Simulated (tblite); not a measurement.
Run report: C₃H₁₁Si₃, geometry relaxation

C₃H₁₁Si₃, multiplicity 2, computed with GFN2-xTB geometry optimisation, gas phase (tblite 0.8.0).

It belongs to a series of runs on one base structure; here: H removed from Si.

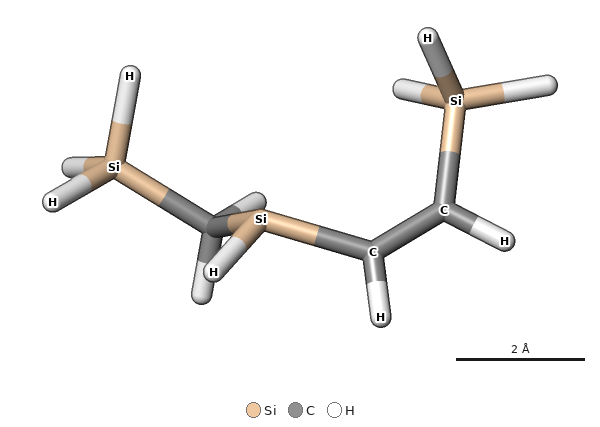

**Figure 1.** The starting structure (stick view, seen at a tilt). Bond lengths as drawn: C–C 1.35 Å, C–H 1.08 to 1.09 Å, C–Si 1.83 to 1.86 Å and H–Si 1.47 to 1.49 Å.

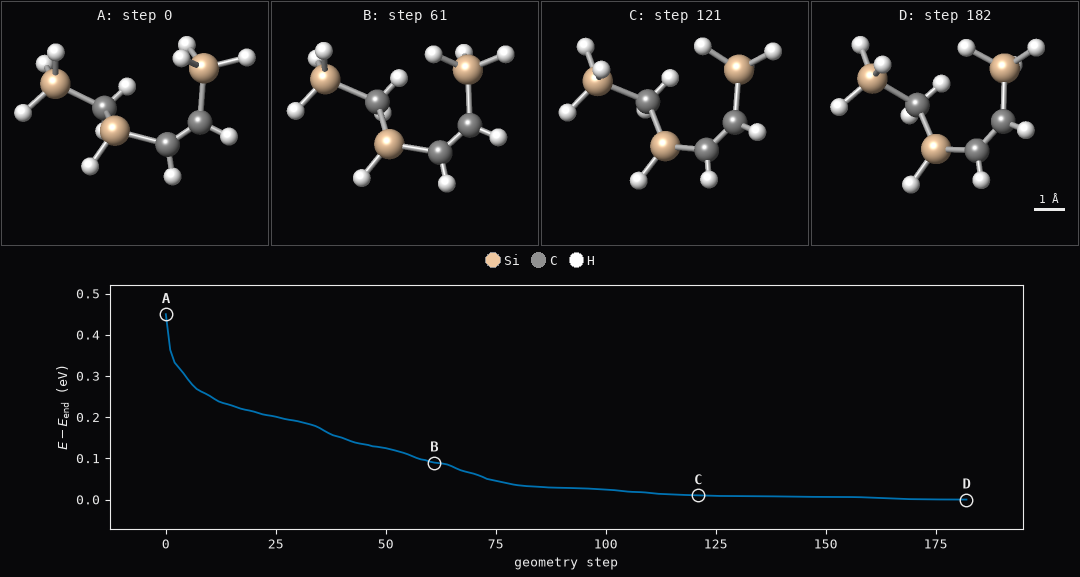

**Figure 2.** Frames of the relaxation (ball-and-stick view, seen at a tilt) above the curves, on which the letters mark them (steps are counted from 0).

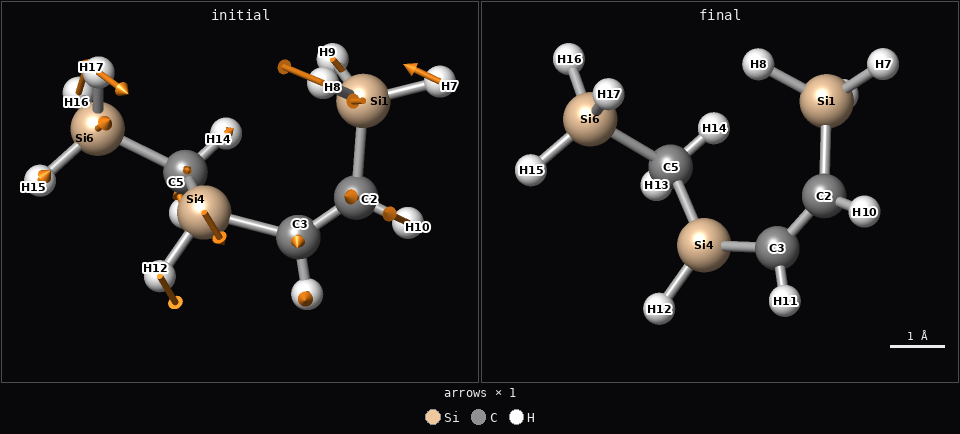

**Figure 3.** Before (left) and after (right) the relaxation, at one scale (ball-and-stick view, seen at a tilt). The orange arrows give the displacements, at true length. H8 moves most after the best rigid fit: 1.80 Å. Largest moves by element: H 1.80 Å, Si 1.04 Å, C 0.42 Å. Distances before and after: C5–Si6 1.838 → 1.907 Å, Si4–C5 1.860 → 1.890 Å, Si6–H17 1.491 → 1.462 Å, Si1–H7 1.488 → 1.466 Å. Among the angles that change: C3–Si4–C5 111.3° → 128.8°, Si4–C5–Si6 105.8° → 114.2°, C3–Si4–H12 109.1° → 116.6°. Over 182 geometry steps the energy falls by 0.450 eV. Largest force component: 1.6 eV/Å at the start, 0.007 eV/Å at the end. (Atoms are counted from 1 in the order of the input.)

The input and output of the run follow.

The input
```
{"job": {"kind": "relax", "xc": "GFN2-xTB", "basis": "xTB"}, "charge": 0, "multiplicity": 2}
Si    -2.581000     0.205900     1.256700
C     -2.317600     0.101600    -0.565000
C     -1.192700     0.275000    -1.285500
Si     0.503000     0.722900    -0.770000
C      1.432400    -0.760400    -0.140200
Si     2.898300    -0.092600     0.745600
H     -3.983900    -0.176200     1.574500
H     -2.335700     1.603000     1.720100
H     -1.641600    -0.696700     1.966000
H     -3.234600    -0.161500    -1.073300
H     -1.278600     0.158500    -2.369300
H      1.204400     1.334500    -1.907000
H      1.730400    -1.404900    -0.966400
H      0.820900    -1.360300     0.525400
H      3.788400     0.691100    -0.153400
H      3.692800    -1.211700     1.324800
H      2.488200     0.783900     1.880300
```

The first line tells a small driver script what to run in tblite; the rest is the geometry in Å.

Run as:
```bash
OMP_NUM_THREADS=1 python <driver script> task.json out
```

Log
```
step      E/eV     max force
  0    -465.16185    2.046
  1    -465.24860    0.762
  2    -465.27934    0.467
  3    -465.29239    0.332
  4    -465.30512    0.312
  5    -465.31982    0.287
  6    -465.33289    0.354
  7    -465.34336    0.216
  8    -465.34953    0.165
  9    -465.35457    0.219
 10    -465.36034    0.247
 11    -465.36737    0.217
 12    -465.37367    0.169
 13    -465.37754    0.166
 14    -465.38035    0.143
 15    -465.38360    0.144
 16    -465.38752    0.165
 17    -465.39116    0.128
 18    -465.39377    0.112
 19    -465.39582    0.117
 20    -465.39836    0.138
 21    -465.40183    0.174
 22    -465.40504    0.127
 23    -465.40708    0.090
 24    -465.40866    0.104
 25    -465.41078    0.139
 26    -465.41354    0.172
 27    -465.41623    0.130
 28    -465.41822    0.108
 29    -465.41983    0.124
 30    -465.42178    0.132
 31    -465.42437    0.142
 32    -465.42717    0.137
 33    -465.42997    0.140
 34    -465.43335    0.170
 35    -465.43843    0.231
 36    -465.44477    0.251
 37    -465.45068    0.179
 38    -465.45573    0.146
 39    -465.45864    0.142
 40    -465.46160    0.157
 41    -465.46580    0.153
 42    -465.46992    0.165
 43    -465.47346    0.124
 44    -465.47580    0.107
 45    -465.47772    0.178
 46    -465.47946    0.120
 47    -465.48258    0.107
 48    -465.48368    0.100
 49    -465.48533    0.095
 50    -465.48713    0.098
 51    -465.48973    0.106
 52    -465.49240    0.131
 53    -465.49529    0.137
 54    -465.49837    0.137
 55    -465.50204    0.120
 56    -465.50641    0.170
 57    -465.51088    0.184
 58    -465.51440    0.172
 59    -465.51616    0.178
 60    -465.51982    0.118
 61    -465.52212    0.107
 62    -465.52350    0.111
 63    -465.52468    0.123
 64    -465.52689    0.131
 65    -465.53106    0.142
 66    -465.53616    0.148
 67    -465.54067    0.129
 68    -465.54381    0.118
 69    -465.54647    0.132
 70    -465.54912    0.153
 71    -465.55272    0.233
 72    -465.55680    0.184
 73    -465.56180    0.153
 74    -465.56411    0.095
 75    -465.56663    0.093
 76    -465.56887    0.122
 77    -465.57091    0.138
 78    -465.57335    0.120
 79    -465.57546    0.114
 80    -465.57712    0.089
 81    -465.57826    0.097
 82    -465.57929    0.070
 83    -465.58000    0.052
 84    -465.58048    0.048
 85    -465.58102    0.056
 86    -465.58180    0.082
 87    -465.58258    0.072
 88    -465.58302    0.036
 89    -465.58321    0.032
 90    -465.58337    0.030
 91    -465.58360    0.040
 92    -465.58390    0.041
 93    -465.58420    0.046
 94    -465.58447    0.055
 95    -465.58478    0.054
 96    -465.58526    0.062
 97    -465.58594    0.066
 98    -465.58667    0.069
 99    -465.58727    0.053
100    -465.58777    0.058
101    -465.58834    0.058
102    -465.58914    0.068
103    -465.59026    0.095
104    -465.59152    0.104
105    -465.59260    0.079
106    -465.59329    0.060
107    -465.59364    0.052
108    -465.59397    0.041
109    -465.59468    0.053
110    -465.59577    0.089
111    -465.59709    0.100
112    -465.59801    0.059
113    -465.59851    0.047
114    -465.59891    0.063
115    -465.59938    0.069
116    -465.59992    0.053
117    -465.60046    0.046
118    -465.60080    0.038
119    -465.60113    0.043
120    -465.60141    0.039
121    -465.60179    0.034
122    -465.60212    0.040
123    -465.60251    0.046
124    -465.60279    0.037
125    -465.60305    0.030
126    -465.60323    0.029
127    -465.60335    0.022
128    -465.60341    0.015
129    -465.60345    0.015
130    -465.60350    0.017
131    -465.60356    0.025
132    -465.60365    0.030
133    -465.60376    0.027
134    -465.60386    0.015
135    -465.60392    0.017
136    -465.60398    0.015
137    -465.60405    0.020
138    -465.60417    0.027
139    -465.60433    0.031
140    -465.60451    0.041
141    -465.60468    0.036
142    -465.60486    0.027
143    -465.60503    0.025
144    -465.60518    0.022
145    -465.60529    0.024
146    -465.60536    0.018
147    -465.60540    0.012
148    -465.60543    0.010
149    -465.60546    0.010
150    -465.60548    0.013
151    -465.60552    0.014
152    -465.60558    0.020
153    -465.60566    0.021
154    -465.60573    0.020
155    -465.60579    0.021
156    -465.60586    0.023
157    -465.60600    0.036
158    -465.60626    0.057
159    -465.60669    0.074
160    -465.60719    0.070
161    -465.60761    0.055
162    -465.60799    0.048
163    -465.60831    0.051
164    -465.60876    0.053
165    -465.60927    0.059
166    -465.60982    0.071
167    -465.61024    0.072
168    -465.61061    0.051
169    -465.61087    0.033
170    -465.61102    0.025
171    -465.61110    0.023
172    -465.61123    0.029
173    -465.61137    0.030
174    -465.61151    0.023
175    -465.61163    0.029
176    -465.61172    0.021
177    -465.61179    0.017
178    -465.61184    0.014
179    -465.61188    0.016
180    -465.61190    0.014
181    -465.61192    0.011
182    -465.61194    0.009
```

Trajectory as extended XYZ (Å, eV, eV/Å), 6 of the 183 frames kept, from step=0 to step=182
```
17
Properties=species:S:1:pos:R:3:forces:R:3 step=0 energy=-465.16185
Si   -2.5810    0.2059    1.2567    0.1310   0.2940   1.0550
C    -2.3176    0.1016   -0.5650    0.2660  -0.0420  -0.6060
C    -1.1927    0.2750   -1.2855   -1.2470  -0.3020  -0.2640
Si    0.5030    0.7229   -0.7700   -0.0580   0.6530  -0.2220
C     1.4324   -0.7604   -0.1402   -0.3580  -0.7130  -0.2050
Si    2.8983   -0.0926    0.7456    1.6420   0.4130   1.1480
H    -3.9839   -0.1762    1.5745    0.3650   0.0700  -0.0890
H    -2.3357    1.6030    1.7201   -0.0580  -0.3720  -0.0920
H    -1.6416   -0.6967    1.9660   -0.1970   0.1340  -0.0550
H    -3.2346   -0.1615   -1.0733   -0.0090  -0.0700  -0.4150
H    -1.2786    0.1585   -2.3693   -0.1220   0.1660   0.0800
H     1.2044    1.3345   -1.9070    0.1380   0.0610  -0.0250
H     1.7304   -1.4049   -0.9664   -0.0270  -0.0320  -0.0280
H     0.8209   -1.3603    0.5254   -0.1060  -0.0590   0.0550
H     3.7884    0.6911   -0.1534   -0.2960  -0.2220   0.1990
H     3.6928   -1.2117    1.3248   -0.1140   0.2640  -0.1540
H     2.4882    0.7839    1.8803    0.0500  -0.2430  -0.3820
17
Properties=species:S:1:pos:R:3:forces:R:3 step=36 energy=-465.44477
Si   -2.3818    0.0651    1.1816    0.0460  -0.0370  -0.0490
C    -2.4318    0.0619   -0.6868    0.0700   0.0220   0.0680
C    -1.3709    0.3443   -1.4839    0.0230  -0.0170   0.0590
Si    0.3836    0.6273   -0.9939   -0.1040   0.1200  -0.1940
C     1.3458   -0.6434    0.0316    0.0390   0.1050   0.0170
Si    2.9331   -0.0479    0.8972    0.0550   0.0360   0.0180
H    -3.6972   -0.2078    1.7576   -0.1030  -0.0140  -0.0660
H    -1.9218    1.3878    1.6095    0.0550   0.1220   0.0530
H    -1.4528   -0.9060    1.7714    0.0370  -0.1130  -0.0130
H    -3.3960   -0.0976   -1.1601    0.0690   0.0300  -0.0080
H    -1.5557    0.4923   -2.5472   -0.0530  -0.0170   0.0360
H     1.1849    1.2036   -2.0925   -0.0190  -0.1110   0.1500
H     1.6184   -1.4489   -0.6468    0.0570  -0.1280  -0.0980
H     0.6933   -1.0959    0.7746   -0.0810   0.0520   0.0380
H     3.7987    0.6956   -0.0323   -0.0920  -0.0840   0.0340
H     3.6422   -1.2518    1.3585    0.0090   0.1230   0.0320
H     2.6009    0.8333    2.0247   -0.0080  -0.0880  -0.0770
17
Properties=species:S:1:pos:R:3:forces:R:3 step=73 energy=-465.56180
Si   -2.2825   -0.2040    1.1817   -0.0770   0.0880   0.0220
C    -2.3490    0.2567   -0.6179   -0.0500   0.0370  -0.0590
C    -1.3291    0.4946   -1.4962   -0.0290  -0.0110  -0.0430
Si    0.4687    0.3409   -1.2729   -0.1180   0.0340   0.0490
C     1.3107   -0.6515    0.0955    0.0250   0.0360  -0.0180
Si    2.8350    0.1618    0.8989   -0.0120  -0.0110  -0.0280
H    -3.6122    0.0869    1.7469    0.1150  -0.1000  -0.0130
H    -1.2913    0.5925    1.9319   -0.0090  -0.0480  -0.0640
H    -1.9553   -1.6282    1.3743   -0.0170   0.0080   0.0520
H    -3.3516    0.3707   -1.0212    0.0400   0.0610   0.0290
H    -1.6171    0.8453   -2.4873    0.0340  -0.0270   0.0280
H     1.3136    0.7029   -2.4019    0.0540   0.0020  -0.0380
H     1.5934   -1.6256   -0.3057    0.0450  -0.0240  -0.0110
H     0.5664   -0.8441    0.8645    0.0020  -0.0480   0.0700
H     3.7090    0.7258   -0.1329    0.0080   0.0040  -0.0490
H     3.5957   -0.8569    1.6277   -0.0200   0.0350   0.0630
H     2.3886    1.2440    1.7778    0.0070  -0.0350   0.0120
17
Properties=species:S:1:pos:R:3:forces:R:3 step=109 energy=-465.59468
Si   -2.2711   -0.2565    1.1586    0.0130  -0.0060   0.0040
C    -2.3454    0.4100   -0.5741    0.0090   0.0060   0.0230
C    -1.3130    0.5760   -1.4566   -0.0110  -0.0270  -0.0010
Si    0.4456    0.1571   -1.2917    0.0040  -0.0210  -0.0110
C     1.3378   -0.7699    0.0929    0.0040   0.0230   0.0450
Si    2.7528    0.2390    0.8772   -0.0320   0.0260   0.0080
H    -3.5521   -0.0123    1.8295    0.0130   0.0060  -0.0250
H    -1.1966    0.4023    1.9228   -0.0100  -0.0070   0.0210
H    -2.0087   -1.7078    1.1998    0.0130   0.0060  -0.0010
H    -3.3229    0.7168   -0.9264   -0.0270   0.0280   0.0050
H    -1.5600    1.0272   -2.4154    0.0130  -0.0110  -0.0240
H     1.3162    0.4677   -2.4231   -0.0260   0.0110  -0.0040
H     1.7388   -1.7072   -0.2942    0.0310  -0.0150  -0.0400
H     0.6219   -1.0433    0.8658   -0.0160   0.0130   0.0000
H     3.6769    0.6478   -0.1843    0.0200   0.0160  -0.0040
H     3.4867   -0.5596    1.8591    0.0010  -0.0380   0.0240
H     2.1860    1.4248    1.5233    0.0020  -0.0120  -0.0200
17
Properties=species:S:1:pos:R:3:forces:R:3 step=146 energy=-465.60536
Si   -2.1966   -0.2527    1.1839   -0.0070   0.0140   0.0080
C    -2.2701    0.5241   -0.5024   -0.0100  -0.0020   0.0010
C    -1.2772    0.6044   -1.4400   -0.0110  -0.0030  -0.0050
Si    0.4285   -0.0141   -1.3946   -0.0030  -0.0070   0.0080
C     1.3545   -0.8408    0.0298    0.0120  -0.0010   0.0120
Si    2.6304    0.2853    0.8915    0.0000  -0.0130  -0.0070
H    -3.5142   -0.1221    1.8131    0.0070  -0.0010  -0.0020
H    -1.1951    0.3902    2.0532    0.0130  -0.0030  -0.0010
H    -1.8540   -1.6860    1.1197    0.0000   0.0040  -0.0010
H    -3.2210    0.9666   -0.7788    0.0060  -0.0020   0.0000
H    -1.5311    1.0887   -2.3812    0.0020   0.0010  -0.0030
H     1.2593    0.2629   -2.5622    0.0090   0.0080  -0.0040
H     1.8660   -1.7319   -0.3394   -0.0030  -0.0010   0.0030
H     0.6333   -1.1816    0.7710    0.0030  -0.0030  -0.0090
H     3.6689    0.6492   -0.0782   -0.0060   0.0040   0.0040
H     3.2526   -0.4248    2.0121   -0.0030   0.0010  -0.0050
H     1.9588    1.4947    1.3658   -0.0100   0.0040   0.0050
17
Properties=species:S:1:pos:R:3:forces:R:3 step=182 energy=-465.61194
Si   -2.0945   -0.1721    1.2136    0.0050  -0.0030   0.0070
C    -2.2352    0.5211   -0.5048    0.0030   0.0000  -0.0040
C    -1.2717    0.5668   -1.4744    0.0030   0.0010  -0.0030
Si    0.4337   -0.0563   -1.4553   -0.0070  -0.0010   0.0030
C     1.3714   -0.8985   -0.0473    0.0000   0.0020  -0.0040
Si    2.4896    0.2742    0.9581    0.0020  -0.0020  -0.0050
H    -3.3525    0.0795    1.9220   -0.0020   0.0010   0.0000
H    -0.9904    0.4410    1.9722   -0.0020   0.0000  -0.0020
H    -1.8519   -1.6275    1.2094   -0.0030   0.0010  -0.0010
H    -3.1972    0.9462   -0.7697    0.0010  -0.0010   0.0010
H    -1.5538    1.0140   -2.4259    0.0010   0.0020   0.0010
H     1.2624    0.2687   -2.6128    0.0020  -0.0020   0.0030
H     1.9846   -1.7046   -0.4549   -0.0040   0.0020   0.0010
H     0.6552   -1.3637    0.6281    0.0020  -0.0020   0.0030
H     3.5039    0.8339    0.0589    0.0010   0.0040   0.0050
H     3.1585   -0.4678    2.0301   -0.0020   0.0000  -0.0020
H     1.6809    1.3570    1.5158   -0.0010  -0.0010  -0.0040
```

Summary

```json
{"quantity": "outcome", "value": "converged"}
{"quantity": "total energy", "value": "−465.6119 eV"}
{"quantity": "hardware", "value": "1 CPU thread, shared host"}
{"quantity": "wall time", "value": "1.2 s"}
{"quantity": "peak memory", "value": "0.18 GiB"}
```

Hardware used: one thread of Arm Neoverse V2. The machine was shared with other jobs.
